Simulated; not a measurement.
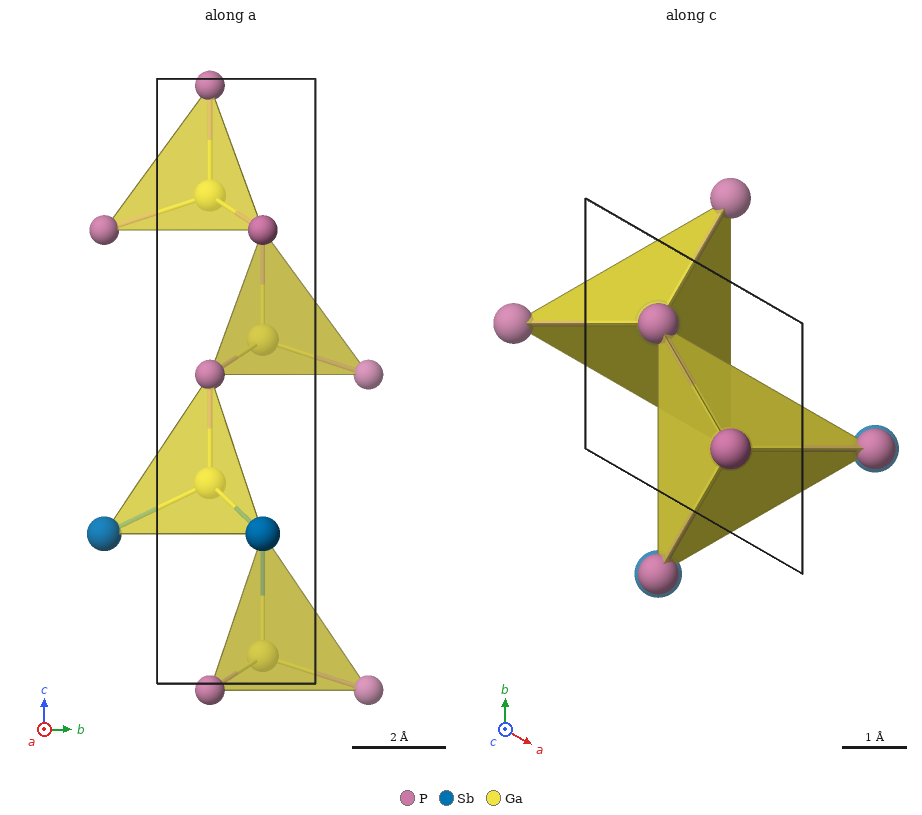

The structure above is drawn in polyhedral style and viewed along the a axis and along the c axis. The frame is the conventional unit cell; atoms at its boundary are shown with their periodic copies. Some neighbours outside the box are added.

Ga4SbP3, space group P3m1 (No. 156), a = 3.96 Å, b = 3.96 Å, c = 13.09 Å, α = 90.00°, β = 90.00°, γ = 120.00°.

Calculation details: unnamed code, difference of finished runs, DFT, HSE06, plane waves, PAW; wavefunction cutoff 420 eV.

### What is the band gap, if any?

A semiconductor at this level, with a gap of 0.20 eV.

Starting structure: a structure type filled with these elements by a generator (whether the compound takes this form wasn't checked). Earlier steps of the study, as a rule a relaxation of our own, may have changed the cell and positions, so they can lie some per cent off the listed ones. It was run through an electronic-structure code as a DFT input.
